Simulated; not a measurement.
# Alloy of GaN and ScN (15 of 48 Ga sites exchanged), 96 atoms with displaced atoms, part 2 of 3

unnamed code, PAW. Earlier steps stand in the parts before.

**3. HSE06 single point**

Input file in.yaml:

```yaml
crystal:
  lattice:
    - [10.036727, 0.000000, 0.000000]
    - [0.000000, 11.589414, 0.000000]
    - [0.000000, 0.000000, 9.902505]
  atoms:
    - { symbol: Sc, position: [0.165150, 0.078911, 0.238119] }
    - { symbol: Sc, position: [0.173258, 0.078715, 0.734511] }
    - { symbol: Sc, position: [0.996086, 0.332456, 0.738403] }
    - { symbol: Sc, position: [0.492053, 0.085212, 0.243547] }
    - { symbol: Sc, position: [0.498579, 0.083335, 0.734352] }
    - { symbol: Sc, position: [0.002966, 0.834018, 0.242284] }
    - { symbol: Sc, position: [0.161500, 0.406330, 0.491268] }
    - { symbol: Sc, position: [0.000613, 0.670919, 0.487067] }
    - { symbol: Sc, position: [0.005008, 0.658683, 0.995027] }
    - { symbol: Sc, position: [0.506611, 0.419836, 0.495003] }
    - { symbol: Sc, position: [0.492306, 0.415289, 0.987854] }
    - { symbol: Sc, position: [0.340749, 0.669821, 0.988809] }
    - { symbol: Sc, position: [0.161660, 0.918861, 0.999693] }
    - { symbol: Sc, position: [0.829338, 0.411921, 0.998145] }
    - { symbol: Sc, position: [0.669059, 0.667999, 0.994748] }
    - { symbol: Ga, position: [0.997051, 0.339987, 0.236870] }
    - { symbol: Ga, position: [0.331461, 0.332598, 0.239514] }
    - { symbol: Ga, position: [0.343115, 0.333143, 0.735355] }
    - { symbol: Ga, position: [0.165101, 0.586871, 0.239896] }
    - { symbol: Ga, position: [0.165768, 0.585312, 0.742544] }
    - { symbol: Ga, position: [0.001197, 0.830650, 0.749656] }
    - { symbol: Ga, position: [0.832454, 0.082632, 0.236724] }
    - { symbol: Ga, position: [0.824371, 0.076419, 0.746701] }
    - { symbol: Ga, position: [0.668545, 0.335485, 0.239382] }
    - { symbol: Ga, position: [0.661595, 0.335172, 0.727619] }
    - { symbol: Ga, position: [0.498914, 0.580213, 0.240784] }
    - { symbol: Ga, position: [0.499141, 0.585721, 0.745899] }
    - { symbol: Ga, position: [0.333594, 0.839578, 0.249259] }
    - { symbol: Ga, position: [0.326106, 0.840511, 0.745751] }
    - { symbol: Ga, position: [0.833592, 0.580417, 0.224807] }
    - { symbol: Ga, position: [0.833735, 0.579067, 0.735794] }
    - { symbol: Ga, position: [0.671518, 0.834400, 0.239599] }
    - { symbol: Ga, position: [0.656807, 0.830109, 0.744467] }
    - { symbol: Ga, position: [0.998623, 0.159349, 0.481578] }
    - { symbol: Ga, position: [0.005029, 0.170556, 0.999666] }
    - { symbol: Ga, position: [0.325123, 0.165475, 0.495021] }
    - { symbol: Ga, position: [0.330745, 0.160484, 0.982047] }
    - { symbol: Ga, position: [0.171821, 0.414969, 0.991840] }
    - { symbol: Ga, position: [0.657841, 0.168204, 0.491233] }
    - { symbol: Ga, position: [0.668754, 0.167088, 0.993070] }
    - { symbol: Ga, position: [0.336723, 0.666242, 0.486658] }
    - { symbol: Ga, position: [0.165107, 0.918993, 0.494526] }
    - { symbol: Ga, position: [0.830575, 0.420677, 0.486487] }
    - { symbol: Ga, position: [0.667766, 0.659394, 0.480266] }
    - { symbol: Ga, position: [0.499398, 0.911200, 0.491149] }
    - { symbol: Ga, position: [0.496636, 0.912392, 0.984209] }
    - { symbol: Ga, position: [0.829598, 0.919738, 0.483486] }
    - { symbol: Ga, position: [0.833617, 0.916170, 0.991963] }
    - { symbol: N, position: [0.999156, 0.169976, 0.194323] }
    - { symbol: N, position: [0.995497, 0.174593, 0.706392] }
    - { symbol: N, position: [0.331391, 0.170228, 0.206121] }
    - { symbol: N, position: [0.334361, 0.163052, 0.700928] }
    - { symbol: N, position: [0.155680, 0.419063, 0.191094] }
    - { symbol: N, position: [0.165055, 0.415858, 0.695511] }
    - { symbol: N, position: [0.996340, 0.669751, 0.193500] }
    - { symbol: N, position: [0.997388, 0.665075, 0.698562] }
    - { symbol: N, position: [0.668043, 0.161003, 0.195011] }
    - { symbol: N, position: [0.663806, 0.171143, 0.705136] }
    - { symbol: N, position: [0.508948, 0.416471, 0.188111] }
    - { symbol: N, position: [0.505366, 0.414975, 0.704176] }
    - { symbol: N, position: [0.338941, 0.663041, 0.193598] }
    - { symbol: N, position: [0.337842, 0.670150, 0.709422] }
    - { symbol: N, position: [0.164717, 0.916177, 0.199225] }
    - { symbol: N, position: [0.164873, 0.918577, 0.700648] }
    - { symbol: N, position: [0.832451, 0.428500, 0.198375] }
    - { symbol: N, position: [0.832925, 0.410621, 0.700177] }
    - { symbol: N, position: [0.655289, 0.668978, 0.197553] }
    - { symbol: N, position: [0.664275, 0.662816, 0.705546] }
    - { symbol: N, position: [0.500699, 0.920374, 0.196324] }
    - { symbol: N, position: [0.497997, 0.914611, 0.697010] }
    - { symbol: N, position: [0.839852, 0.910827, 0.210244] }
    - { symbol: N, position: [0.827632, 0.914700, 0.701158] }
    - { symbol: N, position: [0.166931, 0.081260, 0.442234] }
    - { symbol: N, position: [0.155425, 0.082126, 0.943152] }
    - { symbol: N, position: [0.995108, 0.334044, 0.452532] }
    - { symbol: N, position: [0.003561, 0.339389, 0.949558] }
    - { symbol: N, position: [0.495375, 0.081452, 0.457047] }
    - { symbol: N, position: [0.499374, 0.080340, 0.947136] }
    - { symbol: N, position: [0.334513, 0.332189, 0.450091] }
    - { symbol: N, position: [0.330790, 0.332367, 0.948053] }
    - { symbol: N, position: [0.168490, 0.586147, 0.452386] }
    - { symbol: N, position: [0.158640, 0.584899, 0.945373] }
    - { symbol: N, position: [0.997127, 0.836863, 0.443744] }
    - { symbol: N, position: [0.993193, 0.836154, 0.949751] }
    - { symbol: N, position: [0.822991, 0.078257, 0.447021] }
    - { symbol: N, position: [0.834496, 0.083591, 0.949457] }
    - { symbol: N, position: [0.661004, 0.332762, 0.443658] }
    - { symbol: N, position: [0.667787, 0.321579, 0.949212] }
    - { symbol: N, position: [0.497782, 0.582520, 0.448283] }
    - { symbol: N, position: [0.496864, 0.583355, 0.949645] }
    - { symbol: N, position: [0.329232, 0.830956, 0.447763] }
    - { symbol: N, position: [0.329391, 0.828128, 0.933044] }
    - { symbol: N, position: [0.828643, 0.587400, 0.447355] }
    - { symbol: N, position: [0.837530, 0.580011, 0.950766] }
    - { symbol: N, position: [0.671290, 0.837098, 0.445221] }
    - { symbol: N, position: [0.666729, 0.830547, 0.940626] }
  symmetry: { detect: false }
kpoints:
  mp_grid: { grid: [1, 1, 1], shift: [0.25, 0.25, 0.25] }
hamiltonian:
  xc: hse06
scf:
  occupations: { method: fermi_dirac, width: 0.01 }
output:
  forces: true
  eigenvalues: true
  populations: true
  eigenstates: { kpoints: [[0.25, 0.25, 0.25]], e_range: [-6.0, 6.0], localisation: true }
```

What it wrote:

```text
Pseudopotentials: kind: paw
Functional definition: HSE06
  parameter a = 0.25
  parameter omega = 0.11/bohr
  exchange = pbe_x - a*pbe_x_sr(omega) + a*exact_x_sr(omega)
  correlation = pbe_c
Crystal: 96 atoms, lattice volume = 1151.857 Å³
Basis set: ecut = 420 eV, 22571 PW (Γ), exchange–correlation on 144×160×144 points (8 copies of the dense FFT grid, shifted against one another)
Bands: 513, of which v1, the nominal top of the filled ones, is band 417 counted from 1 (416 counted from 0)
Symmetry: 1 space group operations
k-points: 1
Non-local potential: Sc, projectors of the file, l = 0: 3, l = 1: 2, l = 2: 3, l = 3: 1
Non-local potential: Ga, projectors of the file, l = 0: 2, l = 1: 2, l = 2: 3, l = 3: 1
Non-local potential: N, projectors of the file, l = 0: 2, l = 1: 2, l = 2: 1
PAW form: soft (Blöchl's): semilocal exchange-correlation on the pseudo side does not see the compensation charge
PAW frozen core: Sc, regenerated for the run's functional, and the local potential with it (the file was generated under x = pbe(κ = 0.804, μ = 0.2195149727645171), c = pbe(β = 0.06672455060314922))
PAW frozen core: Ga, regenerated for the run's functional, and the local potential with it (the file was generated under x = pbe(κ = 0.804, μ = 0.2195149727645171), c = pbe(β = 0.06672455060314922))
PAW frozen core: N, regenerated for the run's functional, and the local potential with it (the file was generated under x = pbe(κ = 0.804, μ = 0.2195149727645171), c = pbe(β = 0.06672455060314922))
PAW one-centre angular grid: Sc, 590 points (default); XC on 64 Gauss nodes
PAW one-centre angular grid: Ga, 590 points (default); XC on 64 Gauss nodes
PAW one-centre angular grid: N, 110 points (default); XC on 64 Gauss nodes
Initial density: superposition of atomic densities (neutral atoms: chi_scale 0, normalization atom), corrected by the library's trained network
Initial wavefunctions: pseudopotential atomic-orbital guess
Functional: x = pbe(κ = 0.804, μ = 0.2195149727645171), c = pbe(β = 0.06672455060314922), warm-up for x = pbe(κ = 0.804, μ = 0.2195149727645171) + 0.25 (exact − pbe) at short range (hse, ω = 0.20786987370883472 Å⁻¹), c = pbe(β = 0.06672455060314922); HSE06 as pw.x's `hse` composes it (authors' and Libxc's form: `xc: wpbeh`)
SCF iter   1: F=—  HF=-175369.089181 eV  |F-HF|=—  |Δ(HF+E_count)|=         —  Δρ=3.82e-3  dr2=2.04e-1  ethr=1.77e-3  ⟨swp⟩=6.0  Hψ=2220  notcnv=0
preconditioner: auto → none  [insulator: Δε(μ)=2.708 eV  Ē_g=16.187 eV  σ=0.010 eV  W_gap=1.00  n_scr=344 (ndim 8)  ℏωp=31.0 eV  f_vac=0.009  D(μ)=0.00/eV (n_scr^D=0)]
iter 2 solved again at ethr=2.02e-6 eV; its pass at ethr=2.44e-5 eV (dr2=1.69e-2 eV) is discarded
SCF iter   2: F=—  HF=-175369.096446 eV  |F-HF|=—  |Δ(HF+E_count)|=   7.26e-3  Δρ=1.42e-3  dr2=1.65e-2  ethr=2.02e-6  ⟨swp⟩=7.0  Hψ=2992  notcnv=0  defer=48
SCF iter   3: F=—  HF=-175369.098929 eV  |F-HF|=—  |Δ(HF+E_count)|=   2.48e-3  Δρ=6.00e-4  dr2=5.71e-3  ethr=1.97e-6  ⟨swp⟩=9.0  Hψ=1578  notcnv=0  defer=21
SCF iter   4: F=—  HF=-175369.099176 eV  |F-HF|=—  |Δ(HF+E_count)|=   2.46e-4  Δρ=3.54e-4  dr2=3.81e-3  ethr=6.85e-7  ⟨swp⟩=9.0  Hψ=1547  notcnv=0  defer=13
SCF iter   5: F=-175369.098650 eV  HF=-175369.098725 eV  |F-HF|=7.53e-5  |Δ(HF+E_count)|=   4.50e-4  Δρ=1.35e-4  dr2=2.35e-4  ethr=4.56e-7  ⟨swp⟩=8.0  Hψ=1319  notcnv=0  defer=36
SCF 1 stopped early in 5 iterations: F = -175369.098650 eV  dr2 = 2.35e-4
Initial density: handed on by an earlier stage of this run
Initial wavefunctions: those handed on with the density
Functional: x = pbe(κ = 0.804, μ = 0.2195149727645171) + 0.25 (exact − pbe) at short range (hse, ω = 0.20786987370883472 Å⁻¹), c = pbe(β = 0.06672455060314922); HSE06 as pw.x's `hse` composes it (authors' and Libxc's form: `xc: wpbeh`)
Exchange kernel: α = 0.2500, screened, ω = 0.2079 Å⁻¹, Wigner–Seitz truncation, v(0) = 924.5464 eV·Å³, q-mesh 1×1×1, nearest image of the exchange supercell L = 9.90 Å, pair-density grid 50×60×48, without the augmentation charges, whose exchange is taken in its separable form (sized by the pseudopotential files, 72×80×72 at the most), smooth part of the exchange summed in real space on grids 66×78 [...]
Frozen-core exchange: fock
SCF iter   1: F=—  HF=-175388.982203 eV  |F-HF|=—  |Δ(HF+E_count)|=         —  Δρ=1.67e-2  dr2=2.41e0  ethr=2.82e-7  ⟨swp⟩=16.0  Hψ=3251  notcnv=0
preconditioner: auto → none  [insulator: Δε(μ)=3.906 eV  Ē_g=19.242 eV  σ=0.010 eV  W_gap=1.00  n_scr=344 (ndim 8)  ℏωp=31.0 eV  f_vac=0.011  D(μ)=0.00/eV (n_scr^D=0)]
SCF iter   2: F=—  HF=-175388.155246 eV  |F-HF|=—  |Δ(HF+E_count)|=   8.27e-1  Δρ=6.20e-3  dr2=6.56e-1  ethr=2.82e-7  ⟨swp⟩=10.0  Hψ=2722  notcnv=0  defer=3
SCF iter   3: F=—  HF=-175388.038732 eV  |F-HF|=—  |Δ(HF+E_count)|=   1.17e-1  Δρ=3.13e-3  dr2=1.42e-1  ethr=2.82e-7  ⟨swp⟩=7.0  Hψ=2356  notcnv=0  defer=2
SCF iter   4: F=—  HF=-175388.538545 eV  |F-HF|=—  |Δ(HF+E_count)|=   5.00e-1  Δρ=3.28e-3  dr2=9.78e-2  ethr=2.82e-7  ⟨swp⟩=6.0  Hψ=2327  notcnv=0
[... 1 line left out ...]
SCF iter   6: F=—  HF=-175388.509754 eV  |F-HF|=—  |Δ(HF+E_count)|=   3.32e-3  Δρ=2.83e-4  dr2=1.75e-3  ethr=2.82e-7  ⟨swp⟩=5.0  Hψ=1661  notcnv=0
SCF iter   7: F=—  HF=-175388.519159 eV  |F-HF|=—  |Δ(HF+E_count)|=   9.40e-3  Δρ=3.34e-4  dr2=1.58e-3  ethr=7.20e-8  ⟨swp⟩=6.0  Hψ=1879  notcnv=0
SCF iter   8: F=-175388.518738 eV  HF=-175388.518770 eV  |F-HF|=3.22e-5  |Δ(HF+E_count)|=   3.88e-4  Δρ=6.09e-5  dr2=7.49e-5  ethr=7.20e-8  ⟨swp⟩=4.0  Hψ=1108  notcnv=0
SCF 2 stopped early in 8 iterations: F = -175388.518738 eV  dr2 = 7.49e-5
  Residual-converged pass: ⟨swp⟩=4.0  Hψ=1673  notcnv=0  max |occ|·‖R‖ = 5.3e-6 eV (tolerance 6.7e-6 eV)  dr2=7.54e-5  dr2_onsite=6.82e-6  max |Δocc| = 0.0e0
[... from here the SCF cycle lines were not kept, up to the last twenty ...]
hybrid outer 1: dexx = +5.500e-1 eV, tail = 1.17e-3 eV
SCF iter   1: F=—  HF=-175388.509411 eV  |F-HF|=—  |Δ(HF+E_count)|=         —  Δρ=5.94e-5  dr2=5.15e-5  ethr=7.03e-7  ⟨swp⟩=17.0  Hψ=1546  notcnv=0
preconditioner: auto → none  [insulator: Δε(μ)=3.900 eV  Ē_g=19.015 eV  σ=0.010 eV  W_gap=1.00  n_scr=344 (ndim 8)  ℏωp=31.0 eV  f_vac=0.014  D(μ)=0.00/eV (n_scr^D=0)]
SCF iter   2: F=—  HF=-175388.509417 eV  |F-HF|=—  |Δ(HF+E_count)|=   6.78e-6  Δρ=3.00e-5  dr2=9.91e-6  ethr=4.60e-9  ⟨swp⟩=4.0  Hψ=1499  notcnv=0
SCF iter   3: F=—  HF=-175388.509451 eV  |F-HF|=—  |Δ(HF+E_count)|=   3.36e-5  Δρ=2.25e-5  dr2=8.86e-6  ethr=6.51e-10  ⟨swp⟩=9.0  Hψ=1842  notcnv=0  defer=15
SCF iter   4: F=—  HF=-175388.509449 eV  |F-HF|=—  |Δ(HF+E_count)|=   1.64e-6  Δρ=8.14e-6  dr2=2.00e-6  ethr=6.51e-10  ⟨swp⟩=7.0  Hψ=1145  notcnv=0  defer=1
SCF iter   5: F=—  HF=-175388.509449 eV  |F-HF|=—  |Δ(HF+E_count)|=   4.36e-7  Δρ=2.55e-6  dr2=1.74e-7  ethr=2.09e-10  ⟨swp⟩=6.0  Hψ=1063  notcnv=0  defer=1
SCF iter   6: F=—  HF=-175388.509450 eV  |F-HF|=—  |Δ(HF+E_count)|=   8.16e-7  Δρ=3.60e-6  dr2=1.48e-7  ethr=1.18e-11  ⟨swp⟩=9.0  Hψ=1948  notcnv=0  defer=28
SCF iter   7: F=-175388.509450 eV  HF=-175388.509450 eV  |F-HF|=1.10e-8  |Δ(HF+E_count)|=   3.49e-8  Δρ=7.48e-7  dr2=1.73e-8  ethr=1.18e-11  ⟨swp⟩=7.0  Hψ=1193  notcnv=0  defer=9
SCF 3 converged in 7 iterations: F = -175388.509450 eV  dr2 = 1.73e-8
  Residual-converged pass: ⟨swp⟩=2.0  Hψ=930  notcnv=0  max |occ|·‖R‖ = 3.3e-6 eV (tolerance 4.4e-6 eV)  dr2=1.75e-8  dr2_onsite=5.76e-10  max |Δocc| = 0.0e0
hybrid outer 2: dexx = +3.397e-5 eV, tail = 5.35e-7 eV, Δε = 5.28e-3 eV (about 1.26e-4 eV left of the loop's levels), ΔF = 8.08e-3 eV/Å (tail 8.95e-4)
NSCF: frozen V_eff on 1 k-points
hybrid SCF converged: 2 outer / 15 inner (+5 warm-up), last move |dexx| = 3.40e-5 eV, tail = 5.35e-7 eV
Stability not checked: this state was not tested for a lower state beside it, because the functional holds exact exchange (a hybrid, or Hartree-Fock), whose exchange loop this test does not read (fock_operator; see scf.lower_state_search)
Free energy (F): -175388.509444 eV
Harris-Foulkes:  -175388.509444 eV  (|F-HF|=1.10e-8)
Internal energy: -175388.509444 eV  (E = F + TS)
E sigma→0 (E₀):  -175388.509444 eV
Fermi energy:    10.846047 eV
--- Per-component energies (eV) ---
  E_band       = -3988.097162
  E_kinetic    = 14128.252522
  E_local      = -80296.868249  (includes V_loc(G=0)·N_el)
  E_nonlocal   = 17554.495412
  E_hartree    = 35360.569811
  E_xc         = -5432.907656
  E_vxc        = -6035.231990  (∫ρ·V_xc dr)
  E_exx        = -2761.438056  (= α·E_x^exact, valence–valence)
  E_paw        = -84864.185353  (= ΣΔE_a)
  E_vpaw       = -14536.996954  (= ΣTr[D̂ρ^β])
  E_aug_tail   = 0.001183  (compensation charges beyond the density's cutoff)
  E_ewald      = -69076.631303
  E_core_change = 0.202242  (= ΣΔE_core)
  E_smearing   = -0.000000  (= −TS)
  E_closure    = 0.000000  (closes the sum)
  Σ components = -175388.509444   (vs F -175388.509444, Δ=0.00e0)
--- Forces (eV/Å), atoms counted from 1 ---
  atom   1  Sc     0.07834251     2.30624094    -0.08656496
  atom   2  Sc    -3.66389627     2.89515291     0.87905651
  atom   3  Sc     1.35996521     0.83797894     1.38341621
  atom   4  Sc     1.92610024     0.06744343     0.15171448
  atom   5  Sc     1.40956505    -0.62875560     0.47730366
  atom   6  Sc    -0.05129815    -0.87305758     0.23468416
  atom   7  Sc     1.76978768     2.88457309     0.09431934
  atom   8  Sc    -0.26229292    -0.55690345     0.70691563
  atom   9  Sc    -2.70225690     2.30137512    -1.32615317
  atom  10  Sc    -2.28771363    -0.64091940    -0.02036500
  atom  11  Sc     2.64406294    -0.38499578    -1.13189678
  atom  12  Sc    -2.28059826    -1.30549231    -0.28785919
  atom  13  Sc     0.84875672    -1.30452009    -2.11186210
  atom  14  Sc     0.19923015     0.07335851    -2.16182195
  atom  15  Sc    -0.12691837    -1.33157712    -1.29648294
  atom  16  Ga    -0.48124314    -0.83947860     0.90251778
  atom  17  Ga     0.06810079     0.45214649     0.80488550
  atom  18  Ga    -1.99360224     0.00956927     1.10317384
  atom  19  Ga     0.47041532    -0.34694441     0.96696391
  atom  20  Ga     0.52078523    -0.59226430     0.37489590
  atom  21  Ga    -1.28478105     0.31728243     0.05854239
  atom  22  Ga    -0.32143240     0.05556450     0.94740927
  atom  23  Ga     1.20555491     1.31072219     0.38009045
  atom  24  Ga     0.11789630    -1.01564332     0.37227665
  atom  25  Ga     2.21259192    -1.01208733     2.61634801
  atom  26  Ga    -0.13672614     0.10485933     0.56004352
  atom  27  Ga     0.16825016     0.03931883     0.81464076
  atom  28  Ga     0.68559235    -1.17832877    -0.22725906
  atom  29  Ga     1.27759080    -1.41817419    -0.78855139
  atom  30  Ga    -0.57002864     2.95156379     1.75680338
  atom  31  Ga    -0.49915397     0.10865980     1.45293318
  atom  32  Ga    -1.13418071     0.11894313     1.10403569
  atom  33  Ga     1.19537122    -0.16574066    -0.22896154
  atom  34  Ga    -1.59134468     0.94037822     2.02220697
  atom  35  Ga    -1.19774586     0.73260927    -1.33741788
  atom  36  Ga     1.22319533     0.60457832     0.08008320
  atom  37  Ga    -0.11338896     0.86444500     0.92566681
  atom  38  Ga    -1.17261255     0.44500071    -0.43499164
  atom  39  Ga     1.14856803    -0.38644778     0.97621788
  atom  40  Ga    -0.16264788    -1.02030486     0.32990382
  atom  41  Ga    -0.66794479    -0.17067871     1.56449461
  atom  42  Ga    -0.47955088    -1.02797762     0.45180753
  atom  43  Ga    -0.13453101    -0.62619332     0.97181784
  atom  44  Ga    -0.95276111     1.87760820     1.50923161
  atom  45  Ga     0.44798475     0.14385016     1.02902651
  atom  46  Ga     0.28438944     0.29947408     0.99348627
  atom  47  Ga     0.46746039    -0.69098711     1.96803441
  atom  48  Ga    -0.67744945     0.44037671     0.28172459
  atom  49  N     -1.63234120     0.89465819     0.60134844
  atom  50  N     -0.79778479    -5.02239168    -2.49059499
  atom  51  N     -1.17461927     1.78980212    -1.99474853
  atom  52  N     -0.13592030     3.61857497    -1.64234462
  atom  53  N      1.94221835     0.35743377     0.64068195
  atom  54  N      2.66298202     1.09646351     0.35377963
  atom  55  N      0.34396486    -2.54539262     2.13370974
  atom  56  N      0.28715578     0.38066362     0.34862013
  atom  57  N      1.13141919     1.83430883    -0.07641246
  atom  58  N      1.68645372     0.41569846    -2.04314948
  atom  59  N     -1.36116509     0.11175196     2.35282292
  atom  60  N     -1.17198316     1.15053759     0.04158994
  atom  61  N     -1.10670497     0.78197307     1.53213648
  atom  62  N     -0.96284797    -0.24810469    -1.79300262
  atom  63  N      2.95887385    -1.14152683     0.00526641
  atom  64  N     -0.51163684    -3.76753644    -1.54434593
  atom  65  N     -0.16201983    -3.33153738     1.51297141
  atom  66  N     -3.48519137     2.73102785    -1.76868361
  atom  67  N      1.56038871    -0.16611810     1.06597264
  atom  68  N      0.38553980     0.04095425    -1.43043341
  atom  69  N     -0.33339419    -2.88470070    -1.00246155
  atom  70  N     -0.47394946    -2.03483740    -1.13131357
  atom  71  N     -3.29723134     2.45005814    -2.37337170
  atom  72  N      0.29558668    -0.46262809    -1.16378501
  atom  73  N     -0.33814270    -0.05977933     1.73477922
  atom  74  N      1.62431015     1.60474092     1.04038321
  atom  75  N     -2.75888971    -2.03994446    -1.83499307
  atom  76  N      1.12057274    -1.66389659     0.72344331
  atom  77  N     -0.43398924    -0.10179821     0.17071230
  atom  78  N     -0.48385203    -0.10332060     0.54069507
  atom  79  N      0.66810923    -2.13220307    -1.21379401
  atom  80  N     -1.96087453    -2.29242544    -1.20276200
  atom  81  N      1.64991782    -0.08541981    -1.72579909
  atom  82  N      3.97321553    -3.27289558    -1.23353183
  atom  83  N      0.65672265     2.19995013     1.31124268
  atom  84  N     -0.32914899     0.08569123    -0.31971478
  atom  85  N      0.90926181     1.70240256    -1.14977260
  atom  86  N      0.01062957    -0.41510317    -0.06076335
  atom  87  N      3.06395720    -1.29653686    -0.88359023
  atom  88  N     -1.03620481     0.35822617    -1.07037901
  atom  89  N      0.38798793     2.50901384    -1.23398465
  atom  90  N      1.70709860    -0.46342248    -1.47545133
  atom  91  N      0.25389777     0.75171020    -0.55181578
  atom  92  N      1.13577053     3.53500435     1.20166655
  atom  93  N     -0.45796707    -1.99426071    -1.22551627
  atom  94  N     -1.08849054    -0.27911957    -1.12884100
  atom  95  N     -1.36485962    -1.35129660    -0.79350204
  atom  96  N     -0.34072792     3.09024743     0.44079130
  max |Σ_I F_I| component: 4.45e-4 eV/Å
--- Band table (eV) ---
  k-point 0: bands = [... 405 lower levels ..., "8.2697", "8.3017", "8.3460", "8.3678", "8.3884", "8.4456", "8.4755", "8.5641", "8.5955", "8.6541", "8.7493", "8.8960", "12.7961", "13.5106", "13.5731", "13.6452", "13.6965", "13.8002", "13.8400", "13.8876", "13.9286", "13.9951", "14.0505", "14.0827", ... 84 higher levels ...]
--- Löwdin populations: 96 sites ---
  site symbol       q [e]
     0     Sc      9.8983
     1     Sc      9.8924
[... 94 atoms left out ...]
  spilling = 0.002746 (of n_electrons = 834.000000)
```

Wall time 1.7 min (1 × data-centre GPU with 4 threads, shared host); peak host memory 4.4 GiB.

Spacing of the frontier levels at the single k point (¼, ¼, ¼): 3.90 eV (8.896 to 12.796 eV).

The states next to the gap (eigenstates.tsv), from the top filled level:

```tsv
level (eV)	spin	filling	atoms sharing it	main element	its share	largest atom
-0.45	both	2.00	38.6	N	0.83	–
-0.42	both	2.00	28.0	N	0.83	–
-0.33	both	2.00	26.6	N	0.84	N72 (0.11)
-0.30	both	2.00	33.0	N	0.84	–
-0.24	both	2.00	19.7	N	0.84	N88 (0.16)
-0.15	both	2.00	26.3	N	0.85	N62 (0.10)
0.00	both	2.00	23.9	N	0.85	N88 (0.12)
3.90	both	0.00	82.6	N	0.54	–
```

Forces on the displaced atoms, rms: Sc 2.61, Ga 1.70, N 2.82 eV/Å; the largest is 5.66 eV/Å.

Against PBEsol, the force components have a slope of 1.080 and differ by 0.113 eV/Å rms.

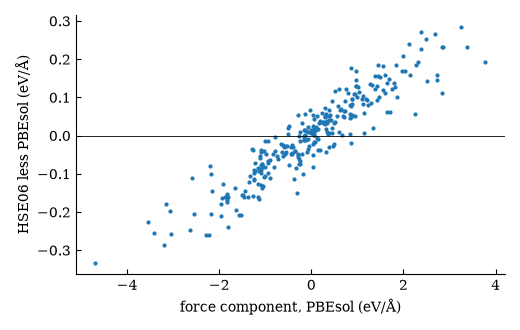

Change of each force component from PBEsol to HSE06.

(Continued in part 3 of 3.)
